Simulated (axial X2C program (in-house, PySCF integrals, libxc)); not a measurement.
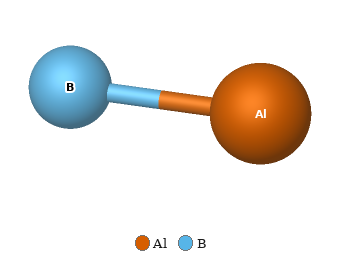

**Figure 1.** The molecule at the reference distance of 2.078 Å.

## Relativistic diatomic calculation, with input and output: AlB⁻

AlB⁻, single determinant with Ω = 1/2 (not the lowest found). The distance is the PBE0 minimum at charge −1. Computed at this level: expectation values, HF and Kohn-Sham, two-component X2C with atomic mean-field Coulomb and Gaunt terms, Al dyall-av3z, B dyall-av3z (cores contracted) (axial X2C program (in-house, PySCF integrals, libxc)).

### Key numbers

- outcome: converged; the levels of theory disagree widely; a filled level lies above zero
- hardware: 1 thread of Arm Neoverse V2, 112 GiB of memory available, shared host
- wall time: 1.5 s
- peak memory: 0.25 GiB

### Remarks

The highest filled level (PBE0, up to 0.04 eV) lies above zero. That is common for anions, where the functional's self-interaction leaves the outer electrons unbound; only the finite basis holds them, so such levels depend on it.

### Input
```
{"zs": [13, 5], "q": -1, "bas": ["dyall-av3z", "dyall-av3z"], "r0": 2.11, "levels": ["PBE0", "HF", "PBE50", "B3LYP", "TPSSh"], "nst": 3}
```

The line is the task of a batch: nuclear charges, charge, bases, the levels to run, a first guess of the distance and further settings. This report covers the levels named above. The log is that of the reference distance.

Launched within a batch (the task file carries these settings):
```bash
python <driver script> task.json out
```

### The program's output
```
two-component X2C + atomic mean field  PBE0
basis functions 123  fitting functions 664  grid points 4357
iter        total energy     max residual
   1       -266.082384962     1.09e+00
   2       -267.404828402     2.85e-02
   3       -267.381699470     5.20e-02
   4       -267.422476720     1.44e-02
   5       -267.425391080     1.18e-03
   6       -267.425421889     2.37e-04
   7       -267.425424222     6.84e-05
   8       -267.425424457     1.68e-05
   9       -267.425424473     7.91e-06
  10       -267.425424475     1.25e-06
  11       -267.425424475     2.90e-07
converged
one-electron -406.69107286  Coulomb 145.34823193  exact exchange -5.51608207  xc functional -17.09038067  nuclear repulsion 16.55270390  atomic mean-field constant -0.02882472
```

### Expectation values by level of theory

| quantity | PBE0 | HF | PBE50 | B3LYP | TPSSh |
| --- | --- | --- | --- | --- | --- |
| effective field for an electron dipole moment (GV/cm) | −0.00759 | −0.0203 | −0.0121 | −0.00696 | −0.00471 |
| field gradient at the first nucleus (a.u.) | −0.677 | −0.760 | −0.704 | −0.689 | −0.665 |
| field gradient at the second nucleus (a.u.) | −0.205 | −0.265 | −0.214 | −0.210 | −0.209 |
| A∥/gI, first nucleus (MHz) | −15.3 | 61.9 | 6.29 | −14.0 | 10.9 |
| A∥/gI, second nucleus (MHz) | −81.0 | −110 | −85.4 | −78.5 | −81.7 |

Each column comes from one determinant with 3 or more unpaired spinors, which can mix states, in a basis with contracted cores. The levels disagree widely: A∥/gI at the first nucleus runs from −15.3 to 61.9 MHz. They may not all have settled in the same state, and these values aren't reliable properties of the molecule.

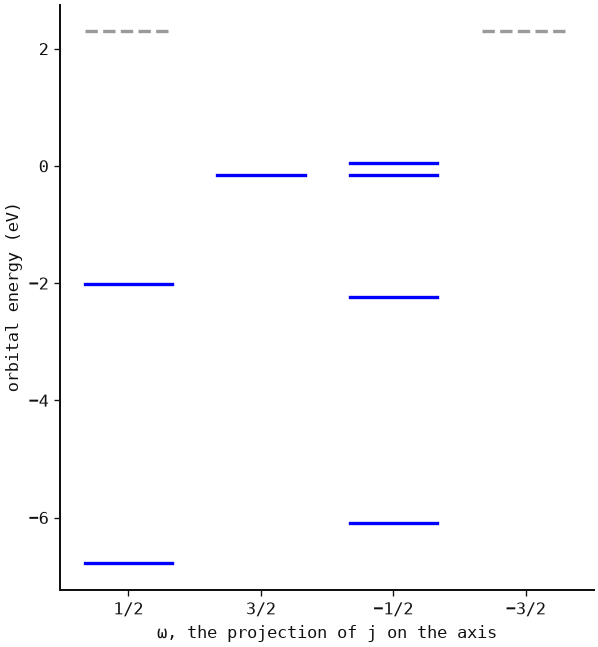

**Figure 2.** Orbital energies (PBE0) near the frontier at 2.08 Å, filled (solid) and empty (dashed). The highest filled spinor (−1/2; 42 % B p, 29 % Al p) lies at 0.04 eV, the lowest empty one (1/2; 67 % Al p, 29 % B p) at 2.30 eV. A filled level above zero is held only by the finite basis .
